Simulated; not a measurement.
# C13O slab: levels of theory, part 3 of 3

Aim: for C13O slab, compare levels of theory; the runs are relaxing the atoms and phonons.

DFT PBE+D3(BJ), scalar-relativistic, plane waves, PAW, and further levels as typed in the inputs. Earlier steps stand in the parts before.

### Step 6. Relaxing the atoms: PBE+D4

Against the reference cell of the series, 1 atom is moved.

File input.yaml:

```yaml
crystal:
  lattice:
    - [3.69, 2.1304224933, 0.0]
    - [-3.69, 2.1304224933, 0.0]
    - [0.0, 0.0, 21.35]
  atoms:
    - { symbol: C, position: [0.0, 0.0, 0.5784543326] }
    - { symbol: C, position: [0.3333333333, 0.3333333333, 0.5784543326] }
    - { symbol: C, position: [0.0, 0.0, 0.4215456674] }
    - { symbol: C, position: [0.3333333333, 0.0, 0.4215456674] }
    - { symbol: C, position: [0.3333333333, 0.6666666667, 0.5784543326] }
    - { symbol: C, position: [0.6666666667, 1.0, 0.5784543326] }
    - { symbol: C, position: [0.3333333333, 0.6666666667, 0.4215456674] }
    - { symbol: C, position: [0.6666666667, 0.6666666667, 0.4215456674] }
    - { symbol: C, position: [0.6666666667, 0.3333333333, 0.5784543326] }
    - { symbol: C, position: [1.0, 0.6666666667, 0.5784543326] }
    - { symbol: C, position: [0.6666666667, 0.3333333333, 0.4215456674] }
    - { symbol: C, position: [1.0, 0.3333333333, 0.4215456674] }
    - { symbol: C, position: [0.2816482473, 0.0892363232, 0.7274004684] }
    - { symbol: O, position: [0.4105691057, -0.0772357724, 0.7259953162] }
scf:
  occupations: { method: gaussian, width: 0.05 }
output:
  forces: true
hamiltonian:
  xc: pbe
  dispersion: d4
kpoints:
  mp_grid: { grid: [6, 6, 1] }
efield:
  axis: 3
  dipole_correction: true
relax:
  f_tol: 0.004
  max_steps: 50
  constraints: [{ sites: [0, 1, 2, 3, 4, 5, 6, 7, 8, 9, 10, 11] }]
```

The run is started by

```bash
$ dft run input.yaml --threads 8 --pin off --max-ram 12288MiB --backend cpu --events-out ev --progress --plain --runs-dir out
```

What it wrote:

```text
Warning: RAYON_NUM_THREADS=8 ignored (pool sized by the plan → 8); use --threads N
Engine: dft, aarch64-unknown-linux-gnu
Pseudopotentials: kind: paw
Pseudopotential: C, paw, valence charge 4, recommended cutoff 420 eV (normal), C.paw
Pseudopotential: O, paw, valence charge 6, recommended cutoff 420 eV (normal), O.paw
Functional definition: PBE
  parameter kappa = 0.804
  parameter beta = 0.06672455060314922
  exchange = pbe_x(kappa = kappa, mu = beta*pi^2/3)
  correlation = pbe_c(beta = beta)
Crystal: 14 atoms, lattice volume = 335.676 Å³
Basis set: ecut = 420 eV, 6545 PW (Γ), exchange–correlation on 60×60×288 points (8 copies of the dense FFT grid, shifted against one another)
Bands: 43, of which v1, the nominal top of the filled ones, is band 29 counted from 1 (28 counted from 0)
Symmetry: 1 space group operations
Space group: P1 (ITA 1), of the structure as read, at distance tolerance 6.9e-5 Å
k-points: 20 of 36 (time reversal used)
Non-local potential: C, projectors of the file, l = 0: 2, l = 1: 2, l = 2: 1
Non-local potential: O, projectors of the file, l = 0: 2, l = 1: 2, l = 2: 1
PAW form: soft (Blöchl's): semilocal exchange-correlation on the pseudo side does not see the compensation charge
PAW one-centre angular grid: C, 110 points (default); XC on 64 Gauss nodes
PAW one-centre angular grid: O, 110 points (default); XC on 64 Gauss nodes
Initial density: superposition of atomic densities (neutral atoms: chi_scale 0, normalization atom), corrected by the library's trained network
Initial wavefunctions: pseudopotential atomic-orbital guess
Functional: x = pbe(κ = 0.804, μ = 0.2195149727645171), c = pbe(β = 0.06672455060314922)
SCF iter   1: F=—  HF=-3829.540061 eV  |F-HF|=—  |Δ(HF+E_count)|=         —  Δρ=4.02e-3  dr2=1.09e-1  ethr=1.77e-3  p=-0.072 e·Å  D=-3.87e-2 V/Å  ΔV_dip=0.83 eV  dr2_dipole=2.54e-2  V_vac-E_F(+/−)=5.26/4.43 eV  ⟨swp⟩=14.5  Hψ=6385  notcnv=0  defer=52
efield: sawtooth ramp at fractional position 0.0245 (placed from the atoms, in the widest stretch of the axis that holds none; the zero of the levels goes with the place), width 0.1000; the density the first Hamiltonian is built on has a dipole p = -0.072 e·Å; the dipole correction subtracts the counter field D = -3.87e-2 V/Å, which shifts the + side's vacuum level by +0.83 eV against the − side's; the planar-averaged density in the ramp window peaks in size at 1.1e-4 e/Å³
preconditioner: auto → LDOS  [insulator: Δε(μ)=0.098 eV  Ē_g=14.113 eV  σ=0.050 eV  W_gap=0.84  n_scr=54 (ndim 8)  ℏωp=15.2 eV  f_vac=0.568  D(μ)=0.85/eV (n_scr^D=4)  ε∞_Penn≈2.2  β→1.0]
SCF iter   2: F=—  HF=-3829.582893 eV  |F-HF|=—  |Δ(HF+E_count)|=   4.28e-2  Δρ=7.51e-3  dr2=2.74e-1  ethr=1.88e-4  p=0.027 e·Å  D=1.44e-2 V/Å  ΔV_dip=-0.31 eV  dr2_dipole=3.60e-2  V_vac-E_F(+/−)=3.96/4.27 eV  ⟨swp⟩=3.1  Hψ=1795  notcnv=0  defer=172  recentre
preconditioner: auto → Resta (q_TF=auto, 2.036 Å⁻¹)  ε∞=2.2  [insulator: Δε(μ)=0.194 eV  Ē_g=13.922 eV  σ=0.050 eV  W_gap=0.99  n_scr=54 (ndim 8)  ℏωp=15.2 eV  f_vac=0.569  D(μ)=0.04/eV (n_scr^D=0)  ε∞_Penn≈2.2  vacuum switching on, ρ_ref=1.4e-2 e/Å³  β→0.5]
SCF iter   3: F=—  HF=-3829.526741 eV  |F-HF|=—  |Δ(HF+E_count)|=   5.62e-2  Δρ=1.34e-3  dr2=1.31e-2  ethr=1.88e-4  p=-0.025 e·Å  D=-1.36e-2 V/Å  ΔV_dip=0.29 eV  dr2_dipole=1.08e-3  V_vac-E_F(+/−)=4.63/4.34 eV  ⟨swp⟩=2.5  Hψ=1732  notcnv=0  defer=167
SCF iter   4: F=—  HF=-3829.529873 eV  |F-HF|=—  |Δ(HF+E_count)|=   3.13e-3  Δρ=1.49e-3  dr2=4.99e-2  ethr=2.26e-5  p=-0.034 e·Å  D=-1.84e-2 V/Å  ΔV_dip=0.39 eV  dr2_dipole=1.46e-2  V_vac-E_F(+/−)=4.63/4.23 eV  ⟨swp⟩=2.0  Hψ=1060  notcnv=0  defer=167  recentre
SCF iter   5: F=—  HF=-3829.526676 eV  |F-HF|=—  |Δ(HF+E_count)|=   3.20e-3  Δρ=2.69e-4  dr2=3.82e-4  ethr=2.26e-5  p=-0.016 e·Å  D=-8.84e-3 V/Å  ΔV_dip=0.19 eV  dr2_dipole=5.68e-5  V_vac-E_F(+/−)=4.45/4.26 eV  ⟨swp⟩=2.1  Hψ=883  notcnv=0  defer=167
SCF iter   6: F=—  HF=-3829.526526 eV  |F-HF|=—  |Δ(HF+E_count)|=   1.50e-4  Δρ=1.71e-4  dr2=6.84e-4  ethr=6.59e-7  p=-0.014 e·Å  D=-7.49e-3 V/Å  ΔV_dip=0.16 eV  dr2_dipole=1.55e-4  V_vac-E_F(+/−)=4.43/4.27 eV  ⟨swp⟩=2.1  Hψ=1342  notcnv=0  defer=173
SCF iter   7: F=—  HF=-3829.526502 eV  |F-HF|=—  |Δ(HF+E_count)|=   2.40e-5  Δρ=4.78e-5  dr2=7.72e-6  ethr=6.59e-7  p=-0.014 e·Å  D=-7.79e-3 V/Å  ΔV_dip=0.17 eV  dr2_dipole=2.98e-9  V_vac-E_F(+/−)=4.42/4.26 eV  ⟨swp⟩=1.1  Hψ=690  notcnv=0  defer=173
SCF iter   8: F=—  HF=-3829.526503 eV  |F-HF|=—  |Δ(HF+E_count)|=   7.48e-7  Δρ=2.19e-5  dr2=5.25e-6  ethr=1.33e-8  p=-0.014 e·Å  D=-7.73e-3 V/Å  ΔV_dip=0.17 eV  dr2_dipole=1.39e-6  V_vac-E_F(+/−)=4.42/4.26 eV  ⟨swp⟩=2.0  Hψ=1141  notcnv=0  defer=173
SCF iter   9: F=-3829.526503 eV  HF=-3829.526503 eV  |F-HF|=2.38e-7  |Δ(HF+E_count)|=   3.22e-7  Δρ=8.50e-6  dr2=1.55e-7  ethr=6.90e-10  p=-0.014 e·Å  D=-7.66e-3 V/Å  ΔV_dip=0.16 eV  dr2_dipole=1.44e-10  V_vac-E_F(+/−)=4.42/4.26 eV  ⟨swp⟩=3.8  Hψ=2847  notcnv=0
SCF 1 converged in 9 iterations: F = -3829.526503 eV  dr2 = 1.55e-7
relax step   1: F+E_penalty+E_count = -3829.52650332 eV  Δ(F+E_penalty+E_count) = +0.000e0 eV  max|allowed force component| = 5.496e0 eV/Å  Δτ_max = 0.0000 Å  (9 SCF iters, dr2 threshold 4.00e-7 eV, accepted)
[... from here on, the SCF cycles and remarks between the steps are left out ...]
relax step   2: F+E_penalty+E_count = -3829.62758534 eV  Δ(F+E_penalty+E_count) = -1.011e-1 eV  max|allowed force component| = 1.542e0 eV/Å  Δτ_max = 0.1949 Å  (6 SCF iters, dr2 threshold 1.00e-4 eV, accepted)
relax step   3: F+E_penalty+E_count = -3829.42877559 eV  Δ(F+E_penalty+E_count) = +1.988e-1 eV  max|allowed force component| = 5.667e0 eV/Å  Δτ_max = 0.1957 Å  (6 SCF iters, dr2 threshold 1.00e-4 eV, rejected (line search))
relax step   4: F+E_penalty+E_count = -3829.64002280 eV  Δ(F+E_penalty+E_count) = -1.244e-2 eV  max|allowed force component| = 3.792e-2 eV/Å  Δτ_max = 0.0410 Å  (8 SCF iters, dr2 threshold 1.00e-7 eV, accepted)
relax step   5: F+E_penalty+E_count = -3829.64036501 eV  Δ(F+E_penalty+E_count) = -3.422e-4 eV  max|allowed force component| = 2.568e-2 eV/Å  Δτ_max = 0.0216 Å  (7 SCF iters, dr2 threshold 8.99e-8 eV, accepted)
relax step   6: F+E_penalty+E_count = -3829.64070140 eV  Δ(F+E_penalty+E_count) = -3.364e-4 eV  max|allowed force component| = 8.410e-2 eV/Å  Δτ_max = 0.0504 Å  (8 SCF iters, dr2 threshold 4.12e-8 eV, accepted)
relax step   7: F+E_penalty+E_count = -3829.64098399 eV  Δ(F+E_penalty+E_count) = -2.826e-4 eV  max|allowed force component| = 1.748e-1 eV/Å  Δτ_max = 0.0496 Å  (7 SCF iters, dr2 threshold 3.24e-6 eV, accepted)
relax step   8: F+E_penalty+E_count = -3829.64061132 eV  Δ(F+E_penalty+E_count) = +3.727e-4 eV  max|allowed force component| = 5.263e-1 eV/Å  Δτ_max = 0.0802 Å  (6 SCF iters, dr2 threshold 3.06e-5 eV, rejected (line search))
relax step   9: F+E_penalty+E_count = -3829.64156109 eV  Δ(F+E_penalty+E_count) = -5.771e-4 eV  max|allowed force component| = 4.980e-2 eV/Å  Δτ_max = 0.0401 Å  (8 SCF iters, dr2 threshold 1.00e-7 eV, accepted)
relax step  10: F+E_penalty+E_count = -3829.64172137 eV  Δ(F+E_penalty+E_count) = -1.603e-4 eV  max|allowed force component| = 3.173e-1 eV/Å  Δτ_max = 0.0553 Å  (7 SCF iters, dr2 threshold 2.01e-7 eV, accepted)
relax step  11: F+E_penalty+E_count = -3829.64098074 eV  Δ(F+E_penalty+E_count) = +7.406e-4 eV  max|allowed force component| = 5.719e-1 eV/Å  Δτ_max = 0.0665 Å  (6 SCF iters, dr2 threshold 8.17e-6 eV, rejected (line search))
relax step  12: F+E_penalty+E_count = -3829.64243515 eV  Δ(F+E_penalty+E_count) = -7.138e-4 eV  max|allowed force component| = 8.497e-2 eV/Å  Δτ_max = 0.0333 Å  (7 SCF iters, dr2 threshold 1.00e-7 eV, accepted)
relax step  13: F+E_penalty+E_count = -3829.64302253 eV  Δ(F+E_penalty+E_count) = -5.874e-4 eV  max|allowed force component| = 1.974e-2 eV/Å  Δτ_max = 0.0750 Å  (6 SCF iters, dr2 threshold 5.18e-7 eV, accepted)
relax step  14: F+E_penalty+E_count = -3829.63968663 eV  Δ(F+E_penalty+E_count) = +3.336e-3 eV  max|allowed force component| = 8.279e-1 eV/Å  Δτ_max = 0.1100 Å  (7 SCF iters, rejected (line search))
relax step  15: F+E_penalty+E_count = -3829.64331191 eV  Δ(F+E_penalty+E_count) = -2.894e-4 eV  max|allowed force component| = 4.378e-3 eV/Å  Δτ_max = 0.0442 Å  (7 SCF iters, accepted)
relax step  16: F+E_penalty+E_count = -3829.64358061 eV  Δ(F+E_penalty+E_count) = -2.687e-4 eV  max|allowed force component| = 8.284e-2 eV/Å  Δτ_max = 0.0549 Å  (8 SCF iters, accepted)
relax step  17: F+E_penalty+E_count = -3829.64385387 eV  Δ(F+E_penalty+E_count) = -2.733e-4 eV  max|allowed force component| = 1.763e-1 eV/Å  Δτ_max = 0.0676 Å  (7 SCF iters, dr2 threshold 4.29e-7 eV, accepted)
relax step  18: F+E_penalty+E_count = -3829.64411470 eV  Δ(F+E_penalty+E_count) = -2.608e-4 eV  max|allowed force component| = 3.123e-1 eV/Å  Δτ_max = 0.1236 Å  (7 SCF iters, dr2 threshold 3.11e-5 eV, accepted)
relax step  19: F+E_penalty+E_count = -3829.64493786 eV  Δ(F+E_penalty+E_count) = -8.232e-4 eV  max|allowed force component| = 2.230e-1 eV/Å  Δτ_max = 0.0694 Å  (6 SCF iters, dr2 threshold 9.75e-5 eV, accepted)
relax step  20: F+E_penalty+E_count = -3829.64655437 eV  Δ(F+E_penalty+E_count) = -1.617e-3 eV  max|allowed force component| = 1.318e-1 eV/Å  Δτ_max = 0.1947 Å  (7 SCF iters, dr2 threshold 2.54e-5 eV, accepted)
relax step  21: F+E_penalty+E_count = -3829.64789729 eV  Δ(F+E_penalty+E_count) = -1.343e-3 eV  max|allowed force component| = 1.550e-1 eV/Å  Δτ_max = 0.1955 Å  (7 SCF iters, dr2 threshold 6.07e-6 eV, accepted)
relax step  22: F+E_penalty+E_count = -3829.64954503 eV  Δ(F+E_penalty+E_count) = -1.648e-3 eV  max|allowed force component| = 1.869e-1 eV/Å  Δτ_max = 0.1907 Å  (7 SCF iters, dr2 threshold 8.40e-6 eV, accepted)
relax step  23: F+E_penalty+E_count = -3829.65063863 eV  Δ(F+E_penalty+E_count) = -1.094e-3 eV  max|allowed force component| = 9.076e-2 eV/Å  Δτ_max = 0.1933 Å  (7 SCF iters, dr2 threshold 3.49e-5 eV, accepted)
relax step  24: F+E_penalty+E_count = -3829.65019115 eV  Δ(F+E_penalty+E_count) = +4.475e-4 eV  max|allowed force component| = 3.555e-1 eV/Å  Δτ_max = 0.1928 Å  (7 SCF iters, dr2 threshold 1.94e-6 eV, rejected (line search))
relax step  25: F+E_penalty+E_count = -3829.65021146 eV  Δ(F+E_penalty+E_count) = +4.272e-4 eV  max|allowed force component| = 3.138e-1 eV/Å  Δτ_max = 0.0937 Å  (8 SCF iters, dr2 threshold 1.00e-7 eV, rejected (line search))
relax step  26: F+E_penalty+E_count = -3829.65096045 eV  Δ(F+E_penalty+E_count) = -3.218e-4 eV  max|allowed force component| = 2.303e-2 eV/Å  Δτ_max = 0.0460 Å  (8 SCF iters, dr2 threshold 1.00e-7 eV, accepted)
relax step  27: F+E_penalty+E_count = -3829.65116963 eV  Δ(F+E_penalty+E_count) = -2.092e-4 eV  max|allowed force component| = 8.215e-2 eV/Å  Δτ_max = 0.0969 Å  (8 SCF iters, dr2 threshold 3.42e-8 eV, accepted)
relax step  28: F+E_penalty+E_count = -3829.65103989 eV  Δ(F+E_penalty+E_count) = +1.297e-4 eV  max|allowed force component| = 1.091e-1 eV/Å  Δτ_max = 0.0894 Å  (7 SCF iters, dr2 threshold 4.35e-7 eV, rejected (line search))
relax step  29: F+E_penalty+E_count = -3829.65121732 eV  Δ(F+E_penalty+E_count) = -4.769e-5 eV  max|allowed force component| = 6.446e-2 eV/Å  Δτ_max = 0.0442 Å  (8 SCF iters, dr2 threshold 1.00e-7 eV, accepted)
relax step  30: F+E_penalty+E_count = -3829.65124486 eV  Δ(F+E_penalty+E_count) = -2.754e-5 eV  max|allowed force component| = 6.331e-2 eV/Å  Δτ_max = 0.0544 Å  (6 SCF iters, dr2 threshold 2.56e-6 eV, accepted)
relax step  31: F+E_penalty+E_count = -3829.65127505 eV  Δ(F+E_penalty+E_count) = -3.019e-5 eV  max|allowed force component| = 5.309e-3 eV/Å  Δτ_max = 0.0109 Å  (6 SCF iters, dr2 threshold 2.47e-6 eV, accepted)
relax step  32: F+E_penalty+E_count = -3829.65127510 eV  Δ(F+E_penalty+E_count) = -4.555e-8 eV  max|allowed force component| = 5.238e-3 eV/Å  Δτ_max = 0.0000 Å  (4 SCF iters, accepted)
relax step  33: F+E_penalty+E_count = -3829.65127034 eV  Δ(F+E_penalty+E_count) = +4.760e-6 eV  max|allowed force component| = 2.041e-2 eV/Å  Δτ_max = 0.0313 Å  (8 SCF iters, rejected (line search))
relax step  34: F+E_penalty+E_count = -3829.65127996 eV  Δ(F+E_penalty+E_count) = -4.862e-6 eV  max|allowed force component| = 1.422e-3 eV/Å  Δτ_max = 0.0120 Å  (8 SCF iters, accepted)
relax step  35: F+E_penalty+E_count = -3829.65128001 eV  Δ(F+E_penalty+E_count) = -4.972e-8 eV  max|allowed force component| = 1.789e-3 eV/Å  Δτ_max = 0.0050 Å  (6 SCF iters, accepted)
SCF converged after 6 iterations
Free energy (F): -3829.651280 eV
Harris-Foulkes:  -3829.651280 eV  (|F-HF|=3.41e-10)
Internal energy: -3829.648214 eV  (E = F + TS)
E sigma→0 (E₀):  -3829.649747 eV
Entropy (-TS):   -0.003066 eV (-0.219 meV/atom)
Fermi energy:    -0.143217 eV
Dipole field:    D = -0.002754 V/Å  (p = -0.005110 e·Å, saw-weighted, corrected)
Work function:   Φ+ = 4.3174 eV   Φ− = 4.2586 eV
Levels:          The Fermi level and band energies are counted from a zero that moves with the ramp; work functions are not
--- Per-component energies (eV) ---
  E_band       = -555.389383
  E_kinetic    = 1346.322546
  E_local      = -27575.680081  (includes V_loc(G=0)·N_el)
  E_nonlocal   = 406.042825
  E_hartree    = 13126.345216
  E_xc         = -693.863721
  E_vxc        = -861.155400  (∫ρ·V_xc dr)
  E_paw        = -1449.008351  (= ΣΔE_a)
  E_vpaw       = -123.496335  (= ΣTr[D̂ρ^β])
  E_aug_tail   = 0.002535  (compensation charges beyond the density's cutoff)
  E_efield     = 0.000007  (sawtooth field / dipole correction)
  E_vefield    = -0.111942  (∫n·V_field dr)
  E_ewald      = 11012.055116
  E_disp       = -1.864307  (pairwise vdW)
  E_smearing   = -0.003066  (= −TS)
  E_closure    = 0.000000  (closes the sum)
  Σ components = -3829.651280   (vs F -3829.651280, Δ=0.00e0)
--- Forces (eV/Å), atoms counted from 1 ---
  atom   1  C     -0.00147992    -0.00016127    -0.03827213
  atom   2  C      0.00076290     0.00884610    -0.00424524
  atom   3  C     -0.00014686     0.00003992     0.02526279
  atom   4  C      0.00058952     0.00066643    -0.00706395
  atom   5  C     -0.00391735    -0.00674992    -0.02015407
  atom   6  C     -0.01288125     0.00451748     0.01338284
  atom   7  C     -0.00008625    -0.00018020     0.02570146
  atom   8  C      0.00028651    -0.00072843    -0.00690069
  atom   9  C      0.00575500     0.00634740    -0.01911907
  atom  10  C      0.01191592    -0.01284765     0.01350500
  atom  11  C      0.00018760     0.00003605     0.02567294
  atom  12  C     -0.00088402     0.00015476    -0.00792717
  atom  13  C     -0.00178890     0.00024014    -0.00092346
  atom  14  O      0.00168118    -0.00016170     0.00102654
  max |Σ_I F_I| component: 5.42e-5 eV/Å
--- Relaxed structure (35 steps of the walk, 27 accepted, 0 SCFs on fresh bases) ---
  F+E_penalty+E_count = -3829.65128001 eV   max|allowed force component| = 1.789e-3 eV/Å
  atoms:
    - { symbol: C, position: [0.0, 0.0, 0.5784543326] }
    - { symbol: C, position: [0.33333333330000003, 0.33333333330000003, 0.5784543326] }
    - { symbol: C, position: [0.0, 0.0, 0.4215456674] }
    - { symbol: C, position: [0.33333333330000003, 0.0, 0.4215456674] }
    - { symbol: C, position: [0.33333333330000003, 0.6666666667, 0.5784543326] }
    - { symbol: C, position: [0.6666666667, 1.0, 0.5784543326] }
    - { symbol: C, position: [0.33333333330000003, 0.6666666667, 0.4215456674] }
    - { symbol: C, position: [0.6666666667, 0.6666666667, 0.4215456674] }
    - { symbol: C, position: [0.6666666667, 0.33333333330000003, 0.5784543326] }
    - { symbol: C, position: [1.0, 0.6666666667, 0.5784543326] }
    - { symbol: C, position: [0.6666666667, 0.33333333330000003, 0.4215456674] }
    - { symbol: C, position: [1.0000000000000002, 0.3333333333, 0.4215456674] }
    - { symbol: C, position: [0.07722208987524204, 0.25907169601479185, 0.7252790871722873] }
    - { symbol: O, position: [0.20985937430949647, 0.12705518321082404, 0.7524268936500924] }
```

It took 61 s on 8 threads of Arm Neoverse V2, shared host; peak memory 0.94 GiB.

Step by step:

```
step  energy from step 1 (eV/cell)  largest force component (eV/Å)
   1                        0.0000                          5.4958
   2                       -0.1011                          1.5424
   3                        0.0977                          5.6671
   4                       -0.1135                          0.0379
   5                       -0.1139                          0.0257
   6                       -0.1142                          0.0841
   7                       -0.1145                          0.1748
   8                       -0.1141                          0.5263
   9                       -0.1151                          0.0498
  10                       -0.1152                          0.3173
  11                       -0.1145                          0.5719
  12                       -0.1159                          0.0850
  13                       -0.1165                          0.0197
  14                       -0.1132                          0.8279
  15                       -0.1168                          0.0044
  16                       -0.1171                          0.0828
  17                       -0.1174                          0.1763
  18                       -0.1176                          0.3123
  19                       -0.1184                          0.2230
  20                       -0.1201                          0.1318
  21                       -0.1214                          0.1550
  22                       -0.1230                          0.1869
  23                       -0.1241                          0.0908
  24                       -0.1237                          0.3555
  25                       -0.1237                          0.3138
  26                       -0.1245                          0.0230
  27                       -0.1247                          0.0821
  28                       -0.1245                          0.1091
  29                       -0.1247                          0.0645
  30                       -0.1247                          0.0633
  31                       -0.1248                          0.0053
  32                       -0.1248                          0.0052
  33                       -0.1248                          0.0204
  34                       -0.1248                          0.0014
  35                       -0.1248                          0.0018
```

Step 1 is the start. Steps 3, 8, 11, 14, 24, 25, 28, 33 were tried and not accepted.

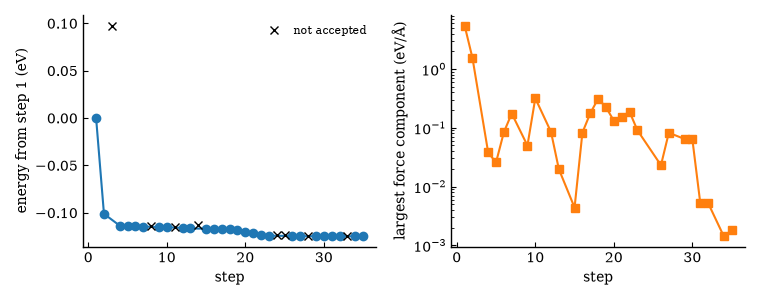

Energy and largest force along the relaxation.

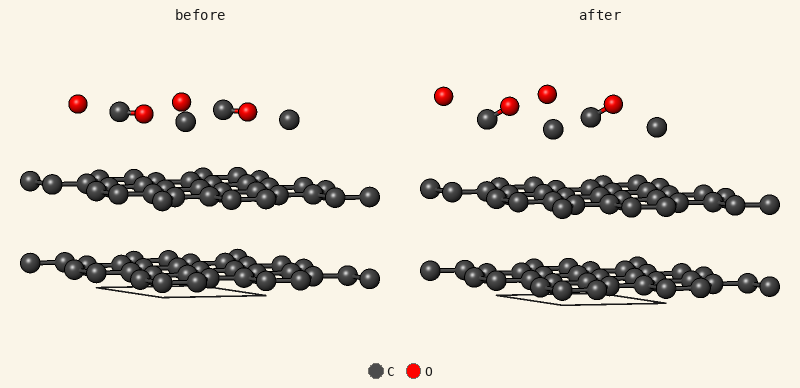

Before and after, at one scale.

### Step 7. Summary of results

What follows sums up all 3 parts.

| step | level | energy (eV) | gap on the mesh (eV) | time |
| --- | --- | --- | --- | --- |
| 2 | PBE+D3(BJ) | -3829.414 | 0.00 | 73 s |
| 4 | PBE | -3827.809 | n/a | 68 s |
| 5 | LDA | -3711.328 | n/a | 48 s |
| 6 | PBE+D4 | -3829.650 | n/a | 61 s |

Totals of different systems or levels have different zeros; only balanced differences at one level mean anything.

```
            quantity                           value
local modes (step 3)  16, 18, 48, 70, 107, 2116 cm⁻¹
```

**Reading.** The modes of step 3 move 2 of the 14 atoms alone, the rest held, so they are local, harmonic estimates and the soft ones are least sound. The final runs have no spin polarisation, so no magnetic state was tried and one may lie lower.
